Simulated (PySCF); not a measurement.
## RaPH3: a changed input and its effect

System: RaPH3, charge +2.
Method of the first run: RKS PBE0, Ra CRENBL with ECP78, P def2-SVP, H def2-SVP; non-relativistic Hamiltonian with a scalar-relativistic core potential; density fitting (PySCF 2.14.0).

Text and figures count atoms from 1; the logs count them from 0 in places.

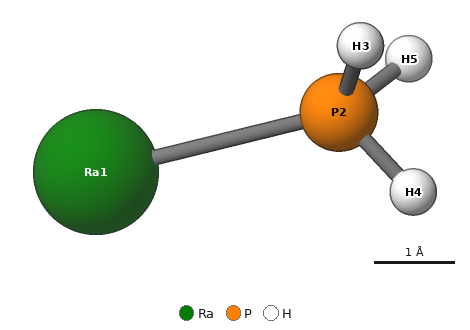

Figure 1. The input geometry (ball-and-stick view, seen at a tilt; atoms are numbered from 1 in the order of the input). Sticks mark near contacts.

## Input file, the first run
```python
mol = gto.M(atom='''
Ra     0.00000     0.00000     0.00000
P      0.00000     0.00000     3.27000
H      1.21000     0.00000     4.01320
H     -0.60500     1.04790     4.01320
H     -0.60500    -1.04790     4.01320''',
    basis={'Ra': 'CRENBL', 'P': 'def2-SVP', 'H': 'def2-SVP'},
    ecp={'Ra': 'CRENBL'},
    charge=2, spin=0)
mf = dft.RKS(mol, xc='PBE0')
mf.grids.atom_grid = (50, 194)  # f atoms: at least (60, 302), unpruned
mf = mf.density_fit()  # Ra AutoAux, P def2-universal-JKFIT, H def2-universal-JKFIT
mf.conv_tol = 1e-08; mf.max_cycle = 55
mf.kernel(dm0)
```

The script is an equivalent of the set-up of the self-consistent field. The run itself was carried out by a driver, which started from the orbitals of the step before it where there was one and computed the further properties.

Command:
```bash
OMP_NUM_THREADS=2 python <driver script>
```

Hardware: 2 threads of Arm Neoverse V2, 24 GiB of memory available, shared host.

## Output (the first run)
```
init E= -366.40061420353
  HOMO = -0.649023559763979  LUMO = -0.412822558298936  gap/eV = 6.42736
cycle= 1 E= -366.438699816644  delta_E= -0.0381  |g|= 0.193  |ddm|= 3.83
  HOMO = -0.603260596257542  LUMO = -0.370021986441601  gap/eV = 6.34675
cycle= 2 E= -366.445602889934  delta_E= -0.0069  |g|= 0.161  |ddm|= 0.92
  HOMO = -0.634422132856479  LUMO = -0.379826528837997  gap/eV = 6.92790
cycle= 3 E= -366.454986559431  delta_E= -0.00938  |g|= 0.0115  |ddm|= 0.341
  HOMO = -0.63251470065611  LUMO = -0.381338907220445  gap/eV = 6.83484
cycle= 4 E= -366.455028101253  delta_E= -4.15e-05  |g|= 0.00354  |ddm|= 0.0968
  HOMO = -0.633390769228562  LUMO = -0.381208309421847  gap/eV = 6.86223
cycle= 5 E= -366.455032269573  delta_E= -4.17e-06  |g|= 0.000248  |ddm|= 0.0112
  HOMO = -0.633374778313751  LUMO = -0.381207206013786  gap/eV = 6.86183
cycle= 6 E= -366.455032295254  delta_E= -2.57e-08  |g|= 6.71e-05  |ddm|= 0.00307
  HOMO = -0.633382343704781  LUMO = -0.381209966250707  gap/eV = 6.86196
cycle= 7 E= -366.455032296547  delta_E= -1.29e-09  |g|= 8e-06  |ddm|= 0.000169
  HOMO = -0.633382383379512  LUMO = -0.381210661857568  gap/eV = 6.86194
Extra cycle  E= -366.455032296564  delta_E= -1.63e-11  |g|= 5.17e-06  |ddm|= 0.000102
converged SCF energy = -366.455032296564
```

For the second run the input was changed thus:
```diff
-Ra     0.00000     0.00000     0.00000
-P      0.00000     0.00000     3.27000
-H      1.21000     0.00000     4.01320
-H     -0.60500     1.04790     4.01320
-H     -0.60500    -1.04790     4.01320''',
+Ra     0.00000     0.00000    -0.44937
+P     -0.00000    -0.00000     2.92889
+H      1.25574    -0.00000     3.58896
+H     -0.62787     1.08750     3.58896
+H     -0.62787    -1.08750     3.58896''',
```

Predict how the results change.

With the same method and basis, the second run lies 1.4 kcal/mol lower. The HOMO goes from −17.24 to −16.73 eV. The number of SCF iterations is the same.

## Output (the second run)
```
init E= -366.39628047109
  HOMO = -0.627803062213708  LUMO = -0.412852139499964  gap/eV = 5.84911
cycle= 1 E= -366.442472386914  delta_E= -0.0462  |g|= 0.185  |ddm|= 4.13
  HOMO = -0.587575677676099  LUMO = -0.370924172080281  gap/eV = 5.89539
cycle= 2 E= -366.450108375527  delta_E= -0.00764  |g|= 0.14  |ddm|= 0.94
  HOMO = -0.616285615002923  LUMO = -0.379804624554205  gap/eV = 6.43498
cycle= 3 E= -366.457188627932  delta_E= -0.00708  |g|= 0.0117  |ddm|= 0.303
  HOMO = -0.614037225563145  LUMO = -0.381177155076162  gap/eV = 6.33645
cycle= 4 E= -366.457230837097  delta_E= -4.22e-05  |g|= 0.00349  |ddm|= 0.105
  HOMO = -0.614906833377461  LUMO = -0.381057771068806  gap/eV = 6.36336
cycle= 5 E= -366.457234882759  delta_E= -4.05e-06  |g|= 0.000285  |ddm|= 0.0125
  HOMO = -0.614887229867136  LUMO = -0.381053116454129  gap/eV = 6.36295
cycle= 6 E= -366.457234913175  delta_E= -3.04e-08  |g|= 0.00012  |ddm|= 0.00348
  HOMO = -0.614899297413544  LUMO = -0.381055920532551  gap/eV = 6.36320
cycle= 7 E= -366.457234917305  delta_E= -4.13e-09  |g|= 6.16e-06  |ddm|= 0.000257
  HOMO = -0.614899450297536  LUMO = -0.381057010032557  gap/eV = 6.36318
Extra cycle  E= -366.457234917321  delta_E= -1.56e-11  |g|= 3.04e-06  |ddm|= 0.000113
converged SCF energy = -366.457234917321
```

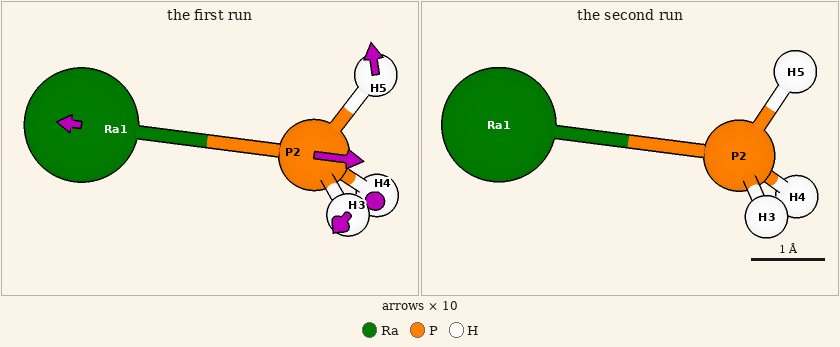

Figure 2. The two input geometries at one scale (ball-and-stick view, seen at a tilt). The pink arrows on the first give the shifts of the atoms after the best rigid fit, magnified 10 times. The atom that moves furthest after the best rigid fit is P2 (0.072 Å). By element the largest moves are P 0.072 Å, H 0.047 Å, Ra 0.037 Å. Among the contacts that change: Ra1–P2 3.270 → 3.378 Å.

## The two runs side by side

| quantity | the first run | the second run |
| --- | --- | --- |
| outcome | converged | converged |
| total energy (hartree) | −366.455032 | −366.457235 |
| HOMO (eV) | −17.24 | −16.73 |
| LUMO (eV) | −10.37 | −10.37 |
| SCF iterations | 7 | 7 |
| basis functions | 73 | 73 |

Time and hardware: of two timed runs behind this (inputs of 5 atoms), the shorter took 0.4 s of wall time and the longer 1.1 s, on 2 threads of Arm Neoverse V2. The machines were shared, so the times are rough.
